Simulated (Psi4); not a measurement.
**CH3ClSi: frequency calculation**

The run: frequency calculation of CH3ClSi, multiplicity 3. Method and program: B3LYP/pcseg-1, UKS, dispersion D4 (Psi4 1.11).

The geometry was optimised with B3LYP/pcseg-1.

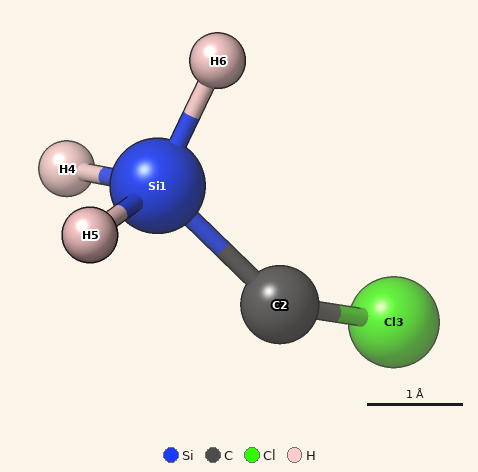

*The input geometry (ball-and-stick view, seen at a tilt; atoms are numbered from 1 in the order of the input).*

Bond lengths as drawn: C–Cl 1.68 Å, C–Si 1.85 Å and H–Si 1.49 Å.

## The input (ch3clsi_ase.py)
```python
import numpy as np
from ase.calculators.psi4 import Psi4
from ase.io import read
from ase.vibrations import Vibrations

atoms = read('ch3clsi.xyz')
calc = Psi4(atoms=atoms, method='b3lyp-d4', basis='pcseg-1', memory='1600MB', num_threads=1, charge=0, multiplicity=3, label='ch3clsi', reference='uks')
atoms.calc = calc

vib = Vibrations(atoms, delta=0.02)
vib.run()
vib.summary()
```

## File ch3clsi.xyz
```
6
CH3ClSi
Si    -0.128308     0.567326    -0.239225
C     -0.331153    -1.117956     0.484585
Cl     0.668161    -2.369365     0.996080
H      0.584834     0.494424    -1.548521
H     -1.495683     1.115410    -0.431585
H      0.651967     1.443777     0.683333
```

Run as:
```bash
python ch3clsi_ase.py
```

## The program's output
```
gradient() will perform analytic gradient computation.

   => Loading Basis Set <=

    Name: PCSEG-1
    Role: ORBITAL
    Keyword: BASIS

   => B3LYP-D4(BJ,EEQ)ATM: Empirical Dispersion <=

        a1 =       0.408680
        a2 =       4.538071
       alp =      16.000000
        s6 =       1.000000
        s8 =       2.029294
        s9 =       1.000000
        ga =       3.000000
        gc =       2.000000
        wf =       6.000000

         ---------------------------------------------------------
                                   SCF
                              UKS Reference
                        1 Threads,   1525 MiB Core
         ---------------------------------------------------------

  ==> Geometry <==

    Molecular point group: c1
    Full point group: C1

    Geometry (in Angstrom), charge = 0, multiplicity = 3:

       Center              X                  Y                   Z               Mass
    ------------   -----------------  -----------------  -----------------  -----------------
         SI          -0.327622671712     1.558997715834    -0.658201056999    27.976926534650
         C           -0.530467671712    -0.126284284166     0.065608943001    12.000000000000
         CL           0.468846328288    -1.377693284166     0.577103943001    34.968852682000
         H            0.385519328288     1.486095715834    -1.967497056999     1.007825032230
         H           -1.694997671712     2.107081715834    -0.850561056999     1.007825032230
         H            0.452652328288     2.435448715834     0.284356943001     1.007825032230

  Running in c1 symmetry.

  Rotational constants: A =      1.66950  B =      0.09063  C =      0.08869 [cm^-1]
  Rotational constants: A =  50050.33043  B =   2717.06718  C =   2658.82729 [MHz]
  Nuclear repulsion =  120.330331909325707

  Charge       = 0
  Multiplicity = 3
  Electrons    = 40
  Nalpha       = 21
  Nbeta        = 19

  ==> Algorithm <==

  SCF Algorithm Type is DF.
  DIIS enabled.
  MOM disabled.
  Fractional occupation disabled.
  Guess Type is SAD.
  Energy threshold   = 1.00e-08
  Density threshold  = 1.00e-08
  Integral threshold = 1.00e-12

  ==> Primary Basis <==

  Basis Set: PCSEG-1
    Blend: PCSEG-1
    Number of shells: 31
    Number of basis functions: 65
    Number of Cartesian functions: 68
    Spherical Harmonics?: true
    Max angular momentum: 2

  ==> DFT Potential <==

   => LibXC <=

    Version 7.1.2

   => Composite Functional: B3LYP-D4BJEEQATM <=

    B3LYP-d4bjeeqatm Hyb-GGA Exchange-Correlation Functional

    Deriv               =              1
    GGA                 =           TRUE
    Meta                =          FALSE

    Exchange Hybrid     =           TRUE
    MP2 Hybrid          =          FALSE

   => Exchange Functionals <=

    0.0800   Slater exchange
    0.7200         Becke 88

   => Exact (HF) Exchange <=

    0.2000               HF

   => Correlation Functionals <=

    0.1900   Vosko, Wilk & Nusair (VWN5_RPA)
    0.8100   Lee, Yang & Parr

   => LibXC Density Thresholds  <==

    XC_HYB_GGA_XC_B3LYP:  1.00E-15

   => Molecular Quadrature <=

    Radial Scheme          =       TREUTLER
    Pruning Scheme         =           NONE
    Nuclear Scheme         =       TREUTLER

    Blocking Scheme        =         OCTREE
    BS radius alpha        =              1
    Pruning alpha          =              1
    Radial Points          =             75
    Spherical Points       =            302
    Total Points           =         130371
    Total Blocks           =           1030
    Max Points             =            256
    Max Functions          =             64
    Weights Tolerance      =       1.00E-15

   => Loading Basis Set <=

    Name: (PCSEG-1 AUX)
    Role: JKFIT
    Keyword: DF_BASIS_SCF

  ==> Integral Setup <==

  DFHelper Memory: AOs need 0.014 GiB; user supplied 0.917 GiB.
  SCF_SUBTYPE=INCORE selected. In-core MEM_DF algorithm will be used.
  Using in-core AOs.

  ==> MemDFJK: Density-Fitted J/K Matrices <==

    J tasked:                   Yes
    K tasked:                   Yes
    wK tasked:                   No
    Memory [MiB]:               939
    Algorithm:                 Core
    Schwarz Cutoff:           1E-12
    Mask sparsity (%):       3.3136
    Fitting Condition:        1E-10

   => Auxiliary Basis Set <=

  Basis Set: (PCSEG-1 AUX)
    Blend: DEF2-UNIVERSAL-JKFIT
    Number of shells: 119
    Number of basis functions: 385
    Number of Cartesian functions: 459
    Spherical Harmonics?: true
    Max angular momentum: 4

  Cached 100.0% of DFT collocation blocks in 0.200 [GiB].

  Minimum eigenvalue in the overlap matrix is 9.1569506110E-03.
  Reciprocal condition number of the overlap matrix is 2.0967608561E-03.
    Using symmetric orthogonalization.

  ==> Pre-Iterations <==

  SCF Guess: Superposition of Atomic Densities via on-the-fly atomic UHF (no occupation information).

   -------------------------
    Irrep   Nso     Nmo
   -------------------------
     A         65      65
   -------------------------
    Total      65      65
   -------------------------

  ==> Iterations <==

                           Total Energy        Delta E     RMS |[F,P]|

   @DF-UKS iter SAD:  -789.14822582406521   -7.89148e+02   0.00000e+00
   @DF-UKS iter   1:  -789.26717580885304   -1.18950e-01   8.75687e-03 ADIIS/DIIS
   @DF-UKS iter   2:  -789.05609655307796    2.11079e-01   1.22353e-02 ADIIS/DIIS
   @DF-UKS iter   3:  -789.47937540243174   -4.23279e-01   8.17769e-04 ADIIS/DIIS
   @DF-UKS iter   4:  -789.48171283835939   -2.33744e-03   4.99622e-04 ADIIS/DIIS
   @DF-UKS iter   5:  -789.48241611076105   -7.03272e-04   1.34633e-04 ADIIS/DIIS
   @DF-UKS iter   6:  -789.48247828929175   -6.21785e-05   4.24555e-05 DIIS
   @DF-UKS iter   7:  -789.48248581839164   -7.52910e-06   1.32009e-05 DIIS
   @DF-UKS iter   8:  -789.48248642545821   -6.07067e-07   2.73029e-06 DIIS
   @DF-UKS iter   9:  -789.48248645080946   -2.53513e-08   8.93247e-07 DIIS
   @DF-UKS iter  10:  -789.48248645360752   -2.79806e-09   1.75703e-07 DIIS
   @DF-UKS iter  11:  -789.48248645373371   -1.26192e-10   4.42739e-08 DIIS
   @DF-UKS iter  12:  -789.48248645374201   -8.29914e-12   9.66663e-09 DIIS
  Energy and wave function converged.

  ==> Post-Iterations <==

   Electrons on quadrature grid:
      Nalpha   =   21.0000007100 ; deviation = 7.100e-07
      Nbeta    =   18.9999986908 ; deviation = -1.309e-06
      Ntotal   =   39.9999994008 ; deviation = -5.992e-07

   @Spin Contamination Metric:   7.471386061E-03
   @S^2 Expected:                2.000000000E+00
   @S^2 Observed:                2.007471386E+00
   @S   Expected:                1.000000000E+00
   @S   Observed:                1.000000000E+00

    Orbital Energies [Eh]
    ---------------------

    Alpha Occupied:

       1A   -101.553372     2A    -66.130964     3A    -10.248731
       4A     -9.492664     5A     -7.259919     6A     -7.252670
       7A     -7.252516     8A     -5.303103     9A     -3.665989
      10A     -3.664222    11A     -3.664089    12A     -0.904423
      13A     -0.653850    14A     -0.536635    15A     -0.423654
      16A     -0.407858    17A     -0.407503    18A     -0.364586
      19A     -0.361468    20A     -0.251858    21A     -0.230318

    Alpha Virtual:

      22A     -0.002399    23A      0.025422    24A      0.055781
      25A      0.057257    26A      0.081269    27A      0.157708
      28A      0.160729    29A      0.218692    30A      0.257283
      31A      0.331875    32A      0.361228    33A      0.361628
      34A      0.388686    35A      0.438432    36A      0.446920
      37A      0.458701    38A      0.469993    39A      0.487461
      40A      0.573353    41A      0.593435    42A      0.686840
      43A      0.688666    44A      0.693804    45A      0.740404
      46A      0.807094    47A      0.896743    48A      0.901626
      49A      0.921002    50A      0.932992    51A      1.046365
      52A      1.650758    53A      1.672726    54A      1.751716
      55A      1.758530    56A      1.841231    57A      1.911478
      58A      1.960423    59A      1.970707    60A      2.015153
      61A      2.040456    62A      2.187170    63A      2.322728
      64A      2.523583    65A      2.539200

    Beta Occupied:

       1A   -101.551354     2A    -66.130921     3A    -10.221600
       4A     -9.490847     5A     -7.258996     6A     -7.248990
       7A     -7.248793     8A     -5.302998     9A     -3.665606
      10A     -3.664213    11A     -3.664203    12A     -0.886275
      13A     -0.609002    14A     -0.518573    15A     -0.401258
      16A     -0.379016    17A     -0.377248    18A     -0.354518
      19A     -0.353229

    Beta Virtual:

      20A     -0.105296    21A     -0.089191    22A      0.012353
      23A      0.034420    24A      0.066519    25A      0.070326
      26A      0.088733    27A      0.160593    28A      0.163054
      29A      0.225280    30A      0.270747    31A      0.342642
      32A      0.366575    33A      0.367855    34A      0.398966
      35A      0.454410    36A      0.468713    37A      0.488238
      38A      0.506015    39A      0.513170    40A      0.594965
      41A      0.599082    42A      0.702605    43A      0.705593
      44A      0.709695    45A      0.757738    46A      0.819495
      47A      0.916004    48A      0.928062    49A      0.930784
      50A      0.942989    51A      1.064755    52A      1.745669
      53A      1.764365    54A      1.767399    55A      1.809869
      56A      1.864308    57A      1.941175    58A      1.967270
      59A      1.990094    60A      2.022849    61A      2.077138
      62A      2.221372    63A      2.344498    64A      2.530777
      65A      2.542898

    Final Occupation by Irrep:
              A
    DOCC [    19 ]
    SOCC [     2 ]
    NA   [    21 ]
    NB   [    19 ]

  @DF-UKS Final Energy:  -789.48248645374201

   => Energetics <=

    Nuclear Repulsion Energy =            120.3303319093257073
    One-Electron Energy =               -1328.3005292405548516
    Two-Electron Energy =                 463.3526210721080361
    DFT Exchange-Correlation Energy =     -44.8582359237891382
    Empirical Dispersion Energy =          -0.0066742708317286
    VV10 Nonlocal Energy =                  0.0000000000000000
    Total Energy =                       -789.4824864537420126

  UHF NO Occupations:
  HONO-2 :   19  A 1.9981053
  HONO-1 :   20  A 1.0000000
  HONO-0 :   21  A 1.0000000
  LUNO+0 :   22  A 0.0018947
  LUNO+1 :   23  A 0.0006833
  LUNO+2 :   24  A 0.0006606
  LUNO+3 :   25  A 0.0003208

Computation Completed

Properties will be evaluated at   0.000000,   0.000000,   0.000000 [a0]

Properties computed using the SCF density matrix

 Multipole Moments:

 ------------------------------------------------------------------------------------
     Multipole            Electronic (a.u.)      Nuclear  (a.u.)        Total (a.u.)
 ------------------------------------------------------------------------------------

 L = 1.  Multiply by 2.5417464519 to convert [e a0] to [Debye]
 Dipole X            :          1.3844996           -1.2395883            0.1449113
 Dipole Y            :         -6.6742744            6.9468272            0.2725528
 Dipole Z            :          2.7887637           -2.9179172           -0.1291535
 Magnitude           :                                                    0.3346116

 ------------------------------------------------------------------------------------

	total time  =          9 seconds =       0.15 minutes

         ------------------------------------------------------------
                                   SCF GRAD
         ------------------------------------------------------------

  ==> Geometry <==

    Molecular point group: c1
    Full point group: C1

    Geometry (in Angstrom), charge = 0, multiplicity = 3:

       Center              X                  Y                   Z               Mass
    ------------   -----------------  -----------------  -----------------  -----------------
         SI          -0.327622671712     1.558997715834    -0.658201056999    27.976926534650
         C           -0.530467671712    -0.126284284166     0.065608943001    12.000000000000
         CL           0.468846328288    -1.377693284166     0.577103943001    34.968852682000
         H            0.385519328288     1.486095715834    -1.967497056999     1.007825032230
         H           -1.694997671712     2.107081715834    -0.850561056999     1.007825032230
         H            0.452652328288     2.435448715834     0.284356943001     1.007825032230

  Nuclear repulsion =  120.330331909325707

  ==> Basis Set <==

  Basis Set: PCSEG-1
    Blend: PCSEG-1
    Number of shells: 31
    Number of basis functions: 65
    Number of Cartesian functions: 68
    Spherical Harmonics?: true
    Max angular momentum: 2

  ==> DFJKGrad: Density-Fitted SCF Gradients <==

    Gradient:                    1
    J tasked:                  Yes
    K tasked:                  Yes
    wK tasked:                  No
    Integrals threads:           1
    Memory [MiB]:             1144
    Schwarz Cutoff:          1E-12
    Fitting Condition:       1E-10

   => Auxiliary Basis Set <=

  Basis Set: (PCSEG-1 AUX)
    Blend: DEF2-UNIVERSAL-JKFIT
    Number of shells: 119
    Number of basis functions: 385
    Number of Cartesian functions: 459
    Spherical Harmonics?: true
    Max angular momentum: 4

  ==> DFT Potential <==

   => LibXC <=

    Version 7.1.2

   => Composite Functional: B3LYP-D4BJEEQATM <=

    B3LYP-d4bjeeqatm Hyb-GGA Exchange-Correlation Functional

    Deriv               =              1
    GGA                 =           TRUE
    Meta                =          FALSE

    Exchange Hybrid     =           TRUE
    MP2 Hybrid          =          FALSE

   => Exchange Functionals <=

    0.0800   Slater exchange
    0.7200         Becke 88

   => Exact (HF) Exchange <=

    0.2000               HF

   => Correlation Functionals <=

    0.1900   Vosko, Wilk & Nusair (VWN5_RPA)
    0.8100   Lee, Yang & Parr

   => LibXC Density Thresholds  <==

    XC_HYB_GGA_XC_B3LYP:  1.00E-15

   => Molecular Quadrature <=

    Radial Scheme          =       TREUTLER
    Pruning Scheme         =           NONE
    Nuclear Scheme         =       TREUTLER

    Blocking Scheme        =         OCTREE
    BS radius alpha        =              1
    Pruning alpha          =              1
    Radial Points          =             75
    Spherical Points       =            302
    Total Points           =         130371
    Total Blocks           =           1030
    Max Points             =            256
    Max Functions          =             64
    Weights Tolerance      =       1.00E-15

  -Total Gradient:
     Atom            X                  Y                   Z
    ------   -----------------  -----------------  -----------------
       1       -0.001867459453    -0.001786903197    -0.003107312158
       2        0.000113887279     0.000145905259     0.000172077241
       3        0.000020887974    -0.000035026326     0.000009389619
       4       -0.000143720618    -0.000262715585    -0.000096071077
       5       -0.000091166396    -0.000084980092     0.000047478587
       6        0.001963506816     0.002012241243     0.002976230198

	total time  =          2 seconds =       0.03 minutes
```

## Standard output
```
---------------------
  #    meV     cm^-1
---------------------
  0    3.3i     26.9i
  1    0.9i      7.6i
  2    0.5i      4.2i
  3    0.0       0.2
  4    0.1       0.9
  5    0.2       1.2
  6   10.4      83.8
  7   22.0     177.5
  8   63.0     507.8
  9   77.7     626.9
 10   82.3     664.0
 11  114.8     925.6
 12  115.7     933.3
 13  117.2     945.5
 14  130.7    1054.2
 15  274.5    2213.9
 16  274.6    2214.6
 17  280.6    2262.9
---------------------
Zero-point energy: 0.782 eV
```

## Results in brief

- outcome: converged
- total energy: −789.482541 hartree
- dispersion energy: −0.006674 hartree
- basis functions: 65
- ⟨S²⟩: 2.007
- dipole moment: 0.84 D
- hardware: 1 thread of AMD EPYC (Zen 3), 64 GiB of memory available, shared host
- wall time: 6.9 min
- peak memory: 1.1 GiB
